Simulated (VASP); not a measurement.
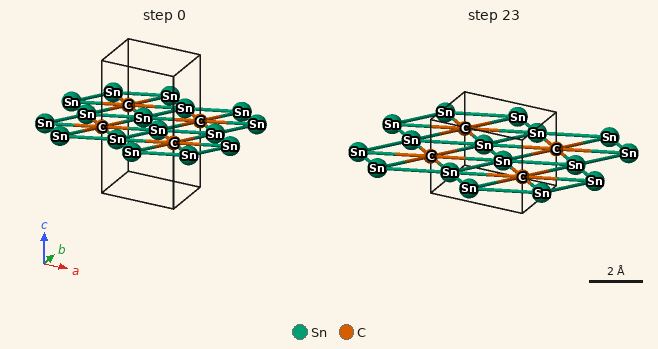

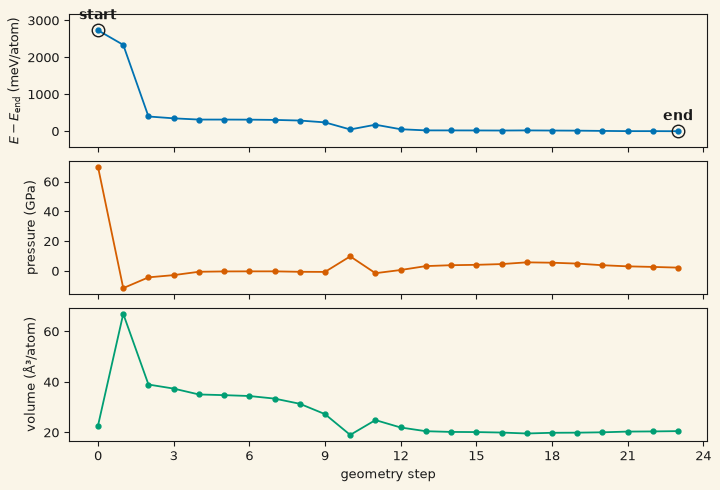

First and last geometry of a relaxation of a crystal of Sn2C (a generated structure, set up in P6/mmm), with the history of the run. Style: ball-and-stick. Shown: the cell of the calculation, slightly off an axis.

The run lets cell and atoms move.

Method: Kohn-Sham DFT of a periodic cell, PBE, VASP PAW PBE potentials, recommended (VASP 6.6.1).

Input
```
SYSTEM = Sn2C
ALGO = Fast ; EDIFF = 1E-4
EDIFFG = -0.08 ; ENCUT = 520
GGA = PE ; IBRION = 2
ISIF = 3 ; ISMEAR = 0
LASPH = .TRUE. ; LCHARG = .FALSE.
LREAL = .FALSE. ; LWAVE = .FALSE.
NELM = 60 ; NSW = 24
PREC = Normal ; SIGMA = 0.15
```

Launched with:
```bash
cat potpaw_PBE.64/Sn_d/POTCAR potpaw_PBE.64/C/POTCAR > POTCAR
mpirun -np 1 vasp_std > vasp.out
```

**Did the run converge, and what did it change?**

The relaxation stopped without meeting its thresholds, so the last structure isn't shown to be converged. Over 23 geometry steps the energy falls by 2733 meV per atom. All forces vanish by symmetry, so only the cell relaxes. Pressure: 69.80 GPa at the start and 2.28 GPa at the end. The atoms keep their places relative to the cell (all moves are under 0.005 Å). The drawn cell changes as follows: a = b 3.895 → 4.971 Å (+27.6 %), c 5.195 → 2.878 Å (−44.6 %); the volume changes by −9.8 %. Near-neighbour distances that change, for instance: Sn–Sn 5.195 → 2.878 Å, Sn–Sn 2.249 → 2.870 Å, C–Sn 2.249 → 2.870 Å. The space group stays P6/mmm (No. 191).

```
step  E − E(0), meV/atom  pressure, GPa  volume, Å³/atom
   0                0.00          69.80           22.755
   1             -393.97         -11.48           66.956
   2            -2333.95          -4.25           38.972
   3            -2383.85          -2.76           37.367
   4            -2417.35          -0.50           35.045
   5            -2417.55          -0.27           34.773
   6            -2419.63          -0.23           34.432
   7            -2426.70          -0.22           33.409
   8            -2443.49          -0.53           31.362
   9            -2493.68          -0.59           27.261
  10            -2685.20           9.84           19.032
  11            -2556.62          -1.45           24.908
  12            -2679.32           0.68           21.972
  13            -2710.33           3.31           20.503
  14            -2710.98           3.90           20.216
  15            -2712.09           4.16           20.156
  16            -2714.45           4.66           19.972
  17            -2710.84           5.82           19.597
  18            -2714.82           5.58           19.876
  19            -2717.66           4.99           19.924
  20            -2724.54           3.89           20.067
  21            -2730.75           3.14           20.350
  22            -2730.67           2.75           20.416
  23            -2733.19           2.28           20.533
```

Timing: the PBE cell relaxation behind this (3 atoms in its input) lasted 2.3 min of wall time on one MPI rank of Intel Xeon Platinum 8488C (Sapphire Rapids). The host was shared with other jobs, which can slow a run.
